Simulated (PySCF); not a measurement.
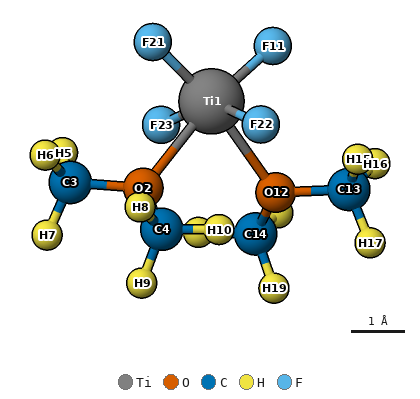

The structure as given in the input (ball-and-stick view, seen at a tilt; atoms are numbered from 1 in the order of the input). Sticks mark near contacts. Bond lengths as drawn: C–H 1.09 to 1.10 Å, C–O 1.41 Å, F–Ti 1.74 to 1.79 Å and O–Ti 2.26 Å.

Excited-state calculation of C$_{4}$H$_{12}$F$_{4}$O$_{2}$Ti

System: C$_{4}$H$_{12}$F$_{4}$O$_{2}$Ti (cis-Ti(OMe2)2F4), SMILES C[O](C)->[Ti]([F])([F])([F])([F])<-[O](C)C.
Method: TDDFT CAM-B3LYP/def2-SVPD, vertical, gas phase, core orbitals frozen in the response (PySCF 2.14.0).

The geometry comes from this level: PBE0-D3(BJ)/def2-SVP. It belongs to a series of runs on one base structure; here: cis, OMe2.

**Input**
```
{"job": {"kind": "uv", "xc": "CAM-B3LYP", "basis": "def2-SVPD", "ip": false, "nstates": 15}, "charge": 0, "multiplicity": 1}
Ti    -0.997499     0.012871    -1.211486
O     -1.079559    -0.006540     1.045897
C     -1.961558    -0.924667     1.657566
C     -0.779993     1.115855     1.845426
H     -2.060974    -1.778333     0.978700
H     -2.948654    -0.462035     1.826790
H     -1.544627    -1.265307     2.620427
H     -1.695622     1.685286     2.080360
H     -0.302437     0.789679     2.784959
H     -0.101184     1.753848     1.271815
F     -0.641150     0.021816    -2.917715
O      1.229888     0.009050    -0.838221
C      2.009204     0.927454    -1.576365
C      1.941448    -1.135939    -0.423090
H      1.375545     1.797331    -1.779480
H      2.345348     0.477410    -2.525727
H      2.886489     1.238619    -0.984505
H      2.324399    -1.696568    -1.292939
H      2.786863    -0.837669     0.219875
H      1.244461    -1.771544     0.131114
F     -2.739691     0.019468    -1.202355
F     -0.684972     1.745014    -0.874934
F     -0.748476    -1.725450    -0.857884
```

The first line tells a small driver script what to run in PySCF; the rest is the geometry in Å.

Launched with:
```bash
OMP_NUM_THREADS=2 python <driver script> task.json out
```

**What the program printed**
```
coarse grid: 89400 points
cycle   1  E = -1557.9814387289  dE =  6.572e-01  |g| = 1.500e+00  |ddm| = 7.095e+00
cycle   2  E = -1553.6495289904  dE =  4.332e+00  |g| = 5.880e+00  |ddm| = 1.191e+01
cycle   3  E = -1558.3605685852  dE = -4.711e+00  |g| = 6.722e-01  |ddm| = 9.220e+00
cycle   4  E = -1558.4210214071  dE = -6.045e-02  |g| = 2.632e-01  |ddm| = 1.045e+00
cycle   5  E = -1558.4330464258  dE = -1.203e-02  |g| = 6.442e-02  |ddm| = 4.113e-01
cycle   6  E = -1558.4338260274  dE = -7.796e-04  |g| = 1.299e-02  |ddm| = 2.629e-01
cycle   7  E = -1558.4338466207  dE = -2.059e-05  |g| = 7.982e-03  |ddm| = 2.873e-02
cycle   8  E = -1558.4338570143  dE = -1.039e-05  |g| = 1.145e-03  |ddm| = 7.582e-03
cycle   9  E = -1558.4338573136  dE = -2.993e-07  |g| = 3.068e-04  |ddm| = 2.540e-03
final grid: 191384 points
cycle  10  E = -1558.4337083455  dE = -1.992e-07  |g| = 5.897e-04  |ddm| = 1.020e-02
cycle  11  E = -1558.4337081972  dE =  1.483e-07  |g| = 1.109e-03  |ddm| = 2.974e-03
cycle  12  E = -1558.4337084087  dE = -2.115e-07  |g| = 6.372e-05  |ddm| = 2.130e-03
cycle  13  E = -1558.4337084097  dE = -1.042e-09  |g| = 2.112e-05  |ddm| = 2.616e-04
cycle  14  E = -1558.4337084099  dE = -1.655e-10  |g| = 9.857e-06  |ddm| = 6.306e-05
```

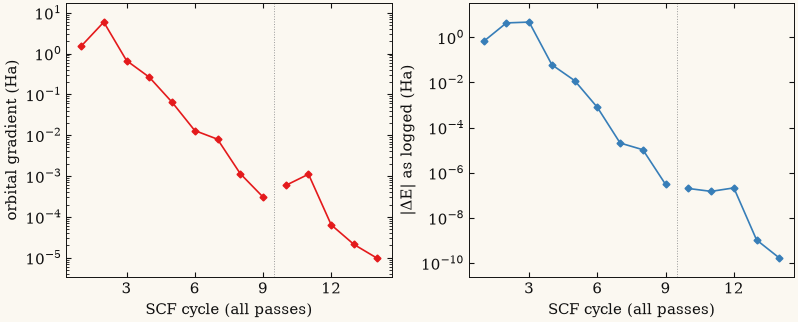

Convergence of the self-consistent field: orbital gradient and size of the energy change against the SCF cycle. The dotted line marks the change from a coarse to the final integration grid. The first 9 cycles use a coarse grid, the final grid takes over at cycle 10, and the field converges after 14 cycles in all.

```
converged SCF energy = -1558.4337084099

Static polarisability (au): isotropic 95.965, principal 91.869 92.870 103.155

Singlet excitations
state   eV       nm        f      main configurations
  1   5.7678    215.0   0.00742   H->L 0.97
  2   5.8958    210.3   0.00783   H-1->L 0.97
  3   6.0107    206.3   0.00293   H->L+1 0.97
  4   6.1414    201.9   0.00123   H-1->L+1 0.98
  5   6.2571    198.1   0.00034   H->L+2 0.97
  6   6.3778    194.4   0.00145   H-1->L+2 0.97
  7   6.7965    182.4   0.00012   H-5->L 0.47, H-3->L 0.15, H-4->L 0.13
  8   6.8199    181.8   0.00108   H-2->L 0.45, H-4->L 0.27, H-5->L 0.09
  9   6.9479    178.4   0.00024   H-2->L+1 0.39, H-4->L+1 0.25, H-6->L 0.09
 10   7.0060    177.0   0.00306   H-3->L 0.56, H-7->L 0.24
 11   7.0738    175.3   0.00054   H-3->L+1 0.64, H-7->L+1 0.20, H-9->L+1 0.11
 12   7.1512    173.4   0.00102   H-6->L 0.70
 13   7.1805    172.7   0.00008   H-2->L+2 0.32, H-4->L+2 0.23, H-5->L+1 0.16
 14   7.1892    172.5   0.00357   H-5->L+2 0.18, H-8->L 0.16, H-6->L+1 0.12
 15   7.2393    171.3   0.00230   H-6->L+1 0.41, H-7->L+2 0.15, H-5->L+2 0.12

Triplet excitations (Tamm-Dancoff, eV): 5.6863 5.8168 5.9801 6.1104
```

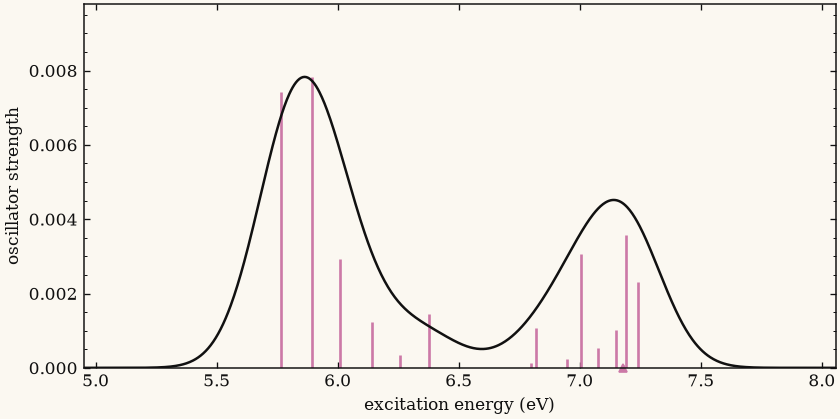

Computed excitations as sticks (degenerate states added up, dark ones marked on the axis), with a Gaussian envelope of 0.35 eV full width at half maximum, scaled to the tallest. Of the 15 states the lowest lies at 5.77 eV (f = 0.007); the strongest line is at 5.90 eV, or 210 nm (f = 0.008).

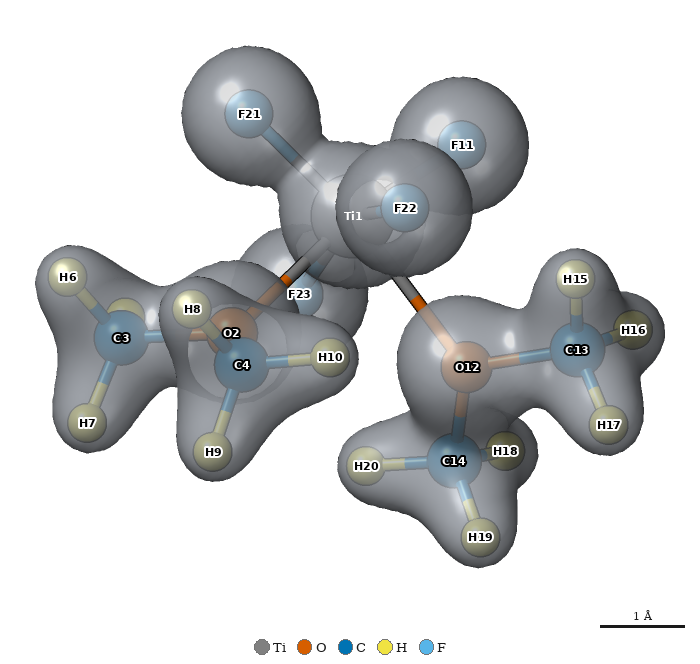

Isosurface of the total electron density at 0.6 e/Å³ (grey), seen at a tilt. At this value the surface falls into three separate pieces. It is pinched off along the Ti–O (2.26 Å) contacts. On the grid the lowest density along these lines, outside the cores, is 1.7 e/Å³ (C–O, 1.41 Å), 1.1 e/Å³ (Ti–F, 1.74 Å), 0.3 e/Å³ (Ti–O, 2.26 Å) and 1.9 e/Å³ (C–H, 1.09 Å).

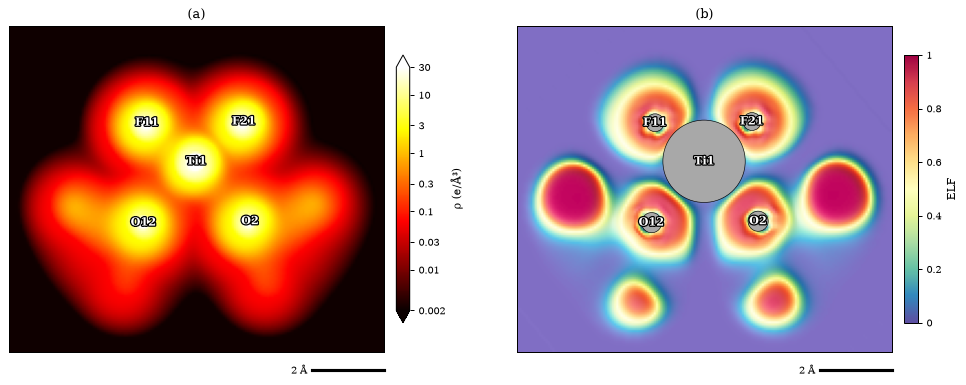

(a) electron density; (b) electron localisation function on the plane of atoms F11, Ti1 and O12. Grey discs, where drawn, cover atomic cores.

**Summary**

| quantity | value |
| --- | --- |
| outcome | converged |
| total energy | −1558.433708 hartree |
| HOMO | −10.08 eV |
| LUMO | −0.94 eV |
| dipole moment | 5.79 D |
| mean polarisability | 95.96 a.u. |
| lowest singlet excitation | 5.77 eV |
| hardware | 2 CPU threads, shared host |
| wall time | 3.2 min (CPU time 6.7 min) |
| peak memory | 2.9 GiB |

Hardware: 2 threads of Intel Xeon Platinum 8259CL. The machine was shared with other jobs.
